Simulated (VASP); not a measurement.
# Germanene 3 layers, AB in VASP, part 3 of 3

Wanted: how germanene 3 layers, AB relaxes, and what it costs to take an electron out.

VASP 6.6.1; PBE; plane waves and PAW (Ge).

So far. Step 3 (Vacuum level and density of states): The vacuum level lies 4.58 eV above the Fermi level at the upper face; the two faces differ by 0.05 eV, the step that the slab's dipole of 0.004 e·Å makes. Step 4 (The slab in a field, field -0.1): Energy at zero smearing: -24.68260 eV.

**5. The slab in a field, field 0.1**

Contents of INCAR:

```
SYSTEM = Ge
PREC = Normal
ENCUT = 300
EDIFF = 1E-06
NELM = 120
ISMEAR = -1
SIGMA = 0.05
LREAL = .FALSE.
ALGO = Fast
GGA = PE
NBANDS = 18
LORBIT = 11
LWAVE = .FALSE.
LCHARG = .FALSE.
KPAR = 2
LASPH = .TRUE.
IDIPOL = 3
LDIPOL = .TRUE.
DIPOL = 0.5 0.5 0.5
EFIELD = 0.1
LVHAR = .TRUE.
```

Contents of POSCAR:

```
Ge
1.0
    4.0562408503      0.0000000000      0.0000000000
   -2.0281204251      3.5128076202      0.0000000000
    0.0000000000      0.0000000000     26.0700000000
Ge
6
Direct
    0.6666666667      0.3333333333      0.3547709547
    0.3333333333      0.6666666667      0.3847550089
    0.0000000000      0.0000000000      0.4822735093
    0.6666666667      0.3333333333      0.5159553382
    0.6666666667      0.3333333333      0.6156915009
    0.3333333333      0.6666666667      0.6465536881
```

Contents of KPOINTS:

```
Automatic mesh
0
Gamma
12 12 1
0 0 0
```

PAW data sets: Ge (PBE family, release 64).

Command:

```console
$ mpirun -np 2 vasp_std
```

Output:

```text
[... set-up lines as in an earlier step ...]
 entering main loop
       N       E                     dE             d eps       ncg     rms          rms(c)
DAV:   1     0.102051585507E+03    0.10205E+03   -0.57963E+03   684   0.617E+02
DAV:   2    -0.145183133643E+02   -0.11657E+03   -0.11477E+03  1030   0.132E+02
DAV:   3    -0.248778369948E+02   -0.10360E+02   -0.10296E+02   866   0.459E+01
DAV:   4    -0.251211182591E+02   -0.24328E+00   -0.24294E+00  1016   0.793E+00
DAV:   5    -0.251258683449E+02   -0.47501E-02   -0.47497E-02   924   0.978E-01    0.454E+00
RMM:   6    -0.257847545409E+02   -0.65889E+00   -0.10365E+00   807   0.254E+00    0.358E+00
RMM:   7    -0.249723109560E+02    0.81244E+00   -0.58208E-01   788   0.200E+00    0.259E+00
RMM:   8    -0.246986380680E+02    0.27367E+00   -0.16739E-01   740   0.182E+00    0.358E-01
RMM:   9    -0.246943526641E+02    0.42854E-02   -0.32405E-02   835   0.810E-01    0.191E-01
RMM:  10    -0.246929266873E+02    0.14260E-02   -0.68383E-03   862   0.358E-01    0.794E-02
RMM:  11    -0.246923740416E+02    0.55265E-03   -0.22549E-03   843   0.208E-01    0.379E-02
RMM:  12    -0.246923392003E+02    0.34841E-04   -0.11309E-03   848   0.120E-01    0.239E-02
RMM:  13    -0.246923516605E+02   -0.12460E-04   -0.31818E-04   832   0.685E-02    0.158E-02
RMM:  14    -0.246927806407E+02   -0.42898E-03   -0.21563E-04   821   0.524E-02    0.808E-03
RMM:  15    -0.246928766324E+02   -0.95992E-04   -0.43877E-05   842   0.247E-02    0.535E-03
RMM:  16    -0.246930238136E+02   -0.14718E-03   -0.20486E-05   769   0.164E-02    0.265E-03
RMM:  17    -0.246930571787E+02   -0.33365E-04   -0.57522E-06   686   0.838E-03    0.149E-03
RMM:  18    -0.246930850112E+02   -0.27833E-04   -0.38988E-06   666   0.537E-03    0.738E-04
RMM:  19    -0.246930903511E+02   -0.53399E-05   -0.14737E-06   595   0.336E-03    0.522E-04
RMM:  20    -0.246931000551E+02   -0.97040E-05   -0.58955E-07   496   0.235E-03    0.390E-04
RMM:  21    -0.246931068231E+02   -0.67680E-05   -0.33327E-07   386   0.170E-03    0.209E-04
RMM:  22    -0.246931117576E+02   -0.49344E-05   -0.33858E-07   393   0.168E-03    0.120E-04
RMM:  23    -0.246931128981E+02   -0.11405E-05   -0.62538E-08   256   0.133E-03    0.632E-05
RMM:  24    -0.246931133749E+02   -0.47685E-06   -0.38522E-08   231   0.128E-03
   1 F= -.24693113E+02 E0= -.24683379E+02  d E =-.194682E-01
```

Run time: 17 s. Hardware: 2 MPI ranks of Intel Xeon 6975P-C (Granite Rapids), shared host; peak memory 0.39 GiB.

Parts of OUTCAR (step 5):

```text
   NELECT =      24.0000    total number of electrons

 dipolmoment           0.000000      0.000000      0.085983 electrons x Angstroem

 E-fermi :  -1.6726

 k-point     1 :       0.0000    0.0000    0.0000
  band No.  band energies     occupation
    ...
      6      -3.5859      2.00000
      7      -2.1791      1.99992
      8      -2.1791      1.99992
      9      -1.9761      1.99540
     10      -1.9761      1.99540
     11      -1.6125      0.46230
     12      -1.6125      0.46229
     13      -1.1780      0.00010
     14      -0.8838      0.00000
     15      -0.3699      0.00000
    ...

  Total        0.0207583      0.0207583     -0.1397102      0.0000000     -0.0000000     -0.0000000
  in kB        0.0895328      0.0895328     -0.6025869      0.0000000     -0.0000000     -0.0000000
  external PRESSURE =      -0.1411737 kB  Pullay stress =       0.0000000 kB

 POSITION                                       TOTAL-FORCE (eV/Angst)
 -----------------------------------------------------------------------------------
      2.02812      1.17094      9.24888        -0.000000     -0.000000     -0.001725
     -0.00000      2.34187     10.03056        -0.000000      0.000000      0.006408
      0.00000      0.00000     12.57287         0.000000     -0.000000      0.014687
      2.02812      1.17094     13.45096        -0.000000     -0.000000      0.011249
      2.02812      1.17094     16.05108        -0.000000      0.000000     -0.020929
     -0.00000      2.34187     16.85565        -0.000000      0.000000     -0.009690
 -----------------------------------------------------------------------------------
    total drift:                                0.000000     -0.000000      0.000202

  FREE ENERGIE OF THE ION-ELECTRON SYSTEM (eV)
  ---------------------------------------------------
  free  energy   TOTEN  =       -24.6931133749 eV

  energy  without entropy=      -24.6736451283  energy(sigma->0) =      -24.68337925

 vacuum level on the upper side and lower side of the slab         2.177         3.599

[... 8 parts as in an earlier step ...]

[... 9 further parts left out ...]
```

Numbers from this step:

```yaml
fermi_energy: -1.673 eV
dipole_moment: 0, 0, 0.08598 e·Å
```

The planar average of the electrostatic potential oscillates, so the rows of the table below give means over windows of 2 Å about each position, cut where the curve ends. Its maxima inside the range that stand out by 2 % of the span (Å: eV): 0.5: 5.27, 11.3: 2.50, 14.8: 2.82, 19.6: 4.42. Its minima: 9.7: -9.37, 13.0: -8.87, 16.4: -9.16, 25.6: 3.85.

Zero at the Fermi level. Planar average of the electrostatic potential against height; means over each step:

```csv
height (Å),planar average of the electrostatic potential (eV)
0,5.14
2,5.12
4,4.92
6,4.70
8,1.95
10,-5.05
12,-1.96
14,-2.00
16,-4.66
18,1.48
20,4.38
22,4.21
24,4.01
```

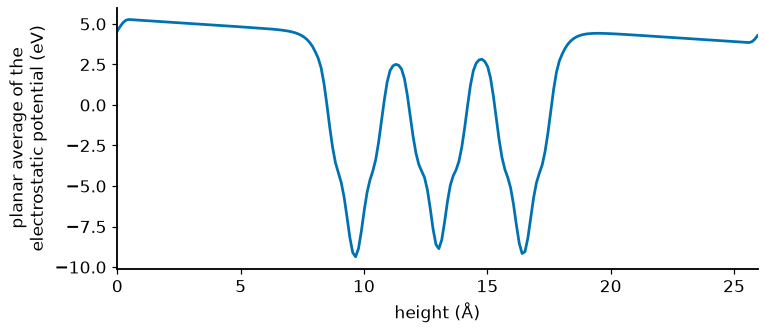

Planar average of the electrostatic potential against height.

Energy at zero smearing: -24.68338 eV.

**6. Derived quantities**

This step: slab, PBE; plane waves and PAW (VASP 6.6.1).

No new run; the numbers come from the runs before.

This step gave:

```
polarisability per area of the slab or monolayer : 0.8296 Å
```

VASP counts both for electrons: a positive EFIELD is a field along -c, and a positive dipole, in electrons times A, points along -c. Field, by row:

```csv
EFIELD (eV/Å),dipole along z (e Å),energy change (eV)
-0.1,-0.07821,-0.003716
0,0.003885,0
0.1,0.08598,-0.004491
```

The polarisability is the slope of the dipole against the field, as a volume for each unit of area.

**7. Outcome**

| Item | Value |
| --- | --- |
| work function of the clean slab | 4.58 eV |
| polarisability per area of the slab or monolayer | 0.830 Å |

**Reading.** The work function is 4.58 eV at the upper face and 4.53 eV at the lower. The atom that ends on top (Ge) moved inwards by 0.21 Å, counted from the mean of all atoms.

[Lines on the potential files, build, host, timing and source positions are cut from VASP's logs without a mark.]

[Logs are printed without paths, hosts, clocks, repeated set-up lines and the standing remarks that a program may print on its own settings, such as how far it seeks lower states.]

[Hosts, paths, dates, database ids (printed as entryN), source tags and the programs' standing remarks are cut or masked in the printed files.]

[Runs that stopped without an error message from VASP are left out.]

[In band tables of VASP the shares of atoms and orbitals are scaled to a sum of 1 inside the atoms' spheres.]
